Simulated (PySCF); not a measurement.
## Electronic structure of C2H6LaP5 (La(P5)(CH3)2) in real space

```yaml
atoms:
  - { symbol: La, position_ang: [0.0000, -0.9250, -1.3156] }
  - { symbol: P, position_ang: [0.0000, 1.7517, 0.6052] }
  - { symbol: P, position_ang: [-1.7491, 0.5735, 0.9890] }
  - { symbol: P, position_ang: [-1.0776, -1.3725, 1.6205] }
  - { symbol: P, position_ang: [1.0776, -1.3725, 1.6205] }
  - { symbol: P, position_ang: [1.7491, 0.5735, 0.9890] }
  - { symbol: C, position_ang: [2.0038, 0.0052, -2.4603] }
  - { symbol: H, position_ang: [1.8171, 1.0529, -2.7941] }
  - { symbol: H, position_ang: [3.0257, -0.0342, -2.0297] }
  - { symbol: H, position_ang: [1.9971, -0.6383, -3.3828] }
  - { symbol: C, position_ang: [-2.0038, 0.0052, -2.4603] }
  - { symbol: H, position_ang: [-1.9971, -0.6383, -3.3828] }
  - { symbol: H, position_ang: [-3.0257, -0.0342, -2.0297] }
  - { symbol: H, position_ang: [-1.8171, 1.0529, -2.7941] }
```

Core potentials replace the inner electrons of La.

The calculation used PySCF 2.14.0, RKS BP86, La lcecp-1-SVP with ECP46, P def2-SVP, C def2-SVP, H def2-SVP; non-relativistic Hamiltonian with scalar-relativistic core potentials where named; density fitting.

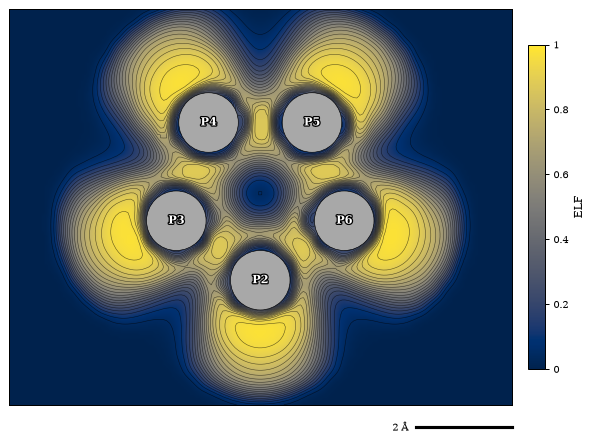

Figure 1. Electron localisation function on the plane of atoms P4, P5 and P6. Grey discs cover the atomic cores.

Question: Interpret the plot.

Answer:
- The plane passes through P nuclei.
- P–P (2.14 Å): the ELF peaks at about 0.85 between the atoms, as expected for a covalent bond.

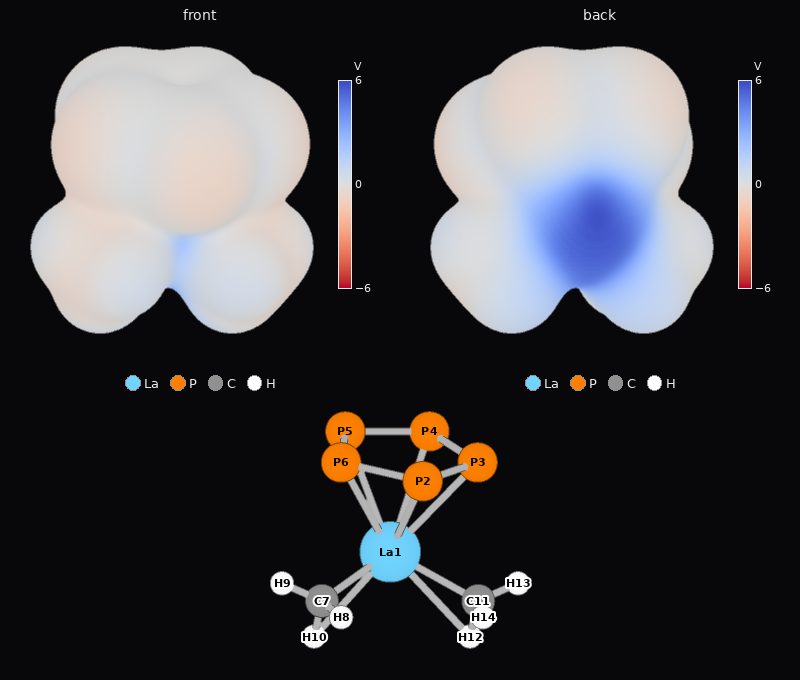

Figure 2. The molecular electrostatic potential painted on the density surface at 0.002 e/bohr³, seen from the front and from behind; red is negative and blue positive. The bare structure is drawn below in the same view.

Question: Describe the electrostatic potential map.

Answer: The most negative region (about −0.6 V) lies over P2, P3 and P6, the most positive (about +5.6 V) over La1.

Question: How polar is the molecule by this calculation?

Answer: Its dipole moment is 4.48 D.

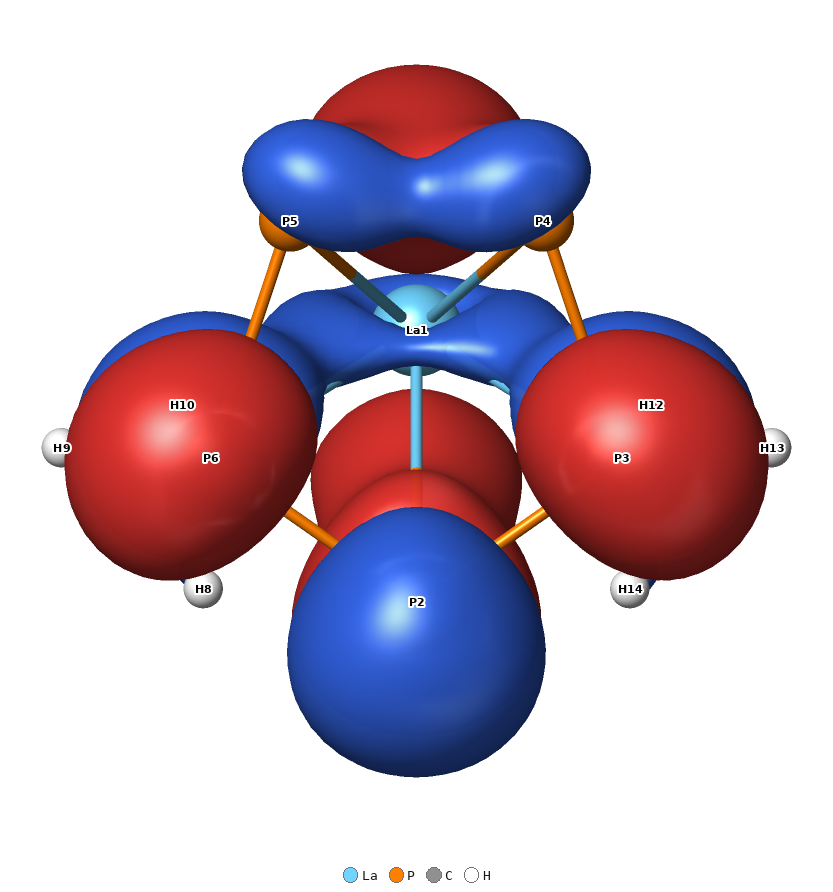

Figure 3. The LUMO at ±0.08 Å⁻³ᐟ² (blue and red are the two phases), seen from one side.

Question: Describe this orbital and give its energy.

Answer: It lies mainly on P2 (about 25 %), La1 (about 20 %), P3 (about 20 %) and P6 (about 20 %). Its energy is −3.54 eV.

The PySCF run behind this (14 atoms in its input) needed 28 s of wall time on 4 threads of AMD EPYC 9R45 (Zen 5). The host was shared with other jobs.
